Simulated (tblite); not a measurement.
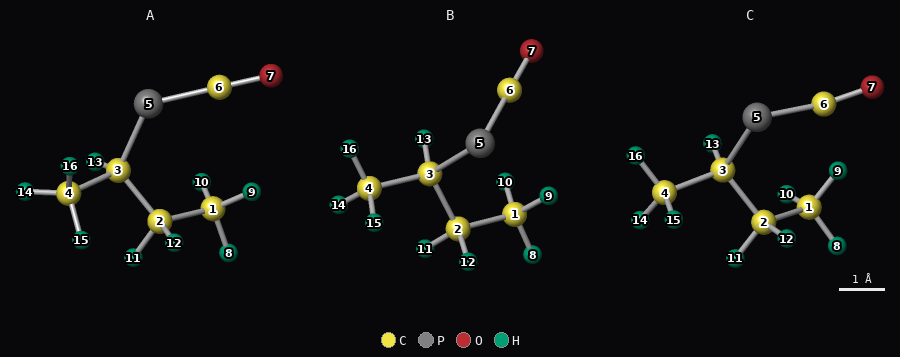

3 geometries from one relaxation of C5H9OP, in shuffled order. Style: ball-and-stick. Shown from a free direction.

Computed with GFN2-xTB geometry optimisation, gas phase (tblite 0.8.0). 

### Put them in the order of the run, from the start to the converged end.

A, C, B. They are steps 0, 107, 161, at +1.127 eV, +0.064 eV relative to the last. The energy falls by 1.127 eV in 161 geometry steps. The largest move after the best rigid fit is that of P5, 1.47 Å. Largest moves by element: P 1.47 Å, O 1.30 Å, H 0.98 Å, C 0.42 Å. Near-neighbour distances that change, for instance: C3–P5 1.813 → 1.918 Å, C2–C3 1.483 → 1.528 Å, C1–H8 1.129 → 1.087 Å, C2–H12 1.124 → 1.093 Å. Among the angles between lasting bonds that change: C3–P5–C6 125.4° → 95.0°, C2–C3–P5 117.2° → 110.4°, H9–C1–H10 114.6° → 108.4°. Groups turn about C3–P5 by about 85°, C3–C4 by about 60°.
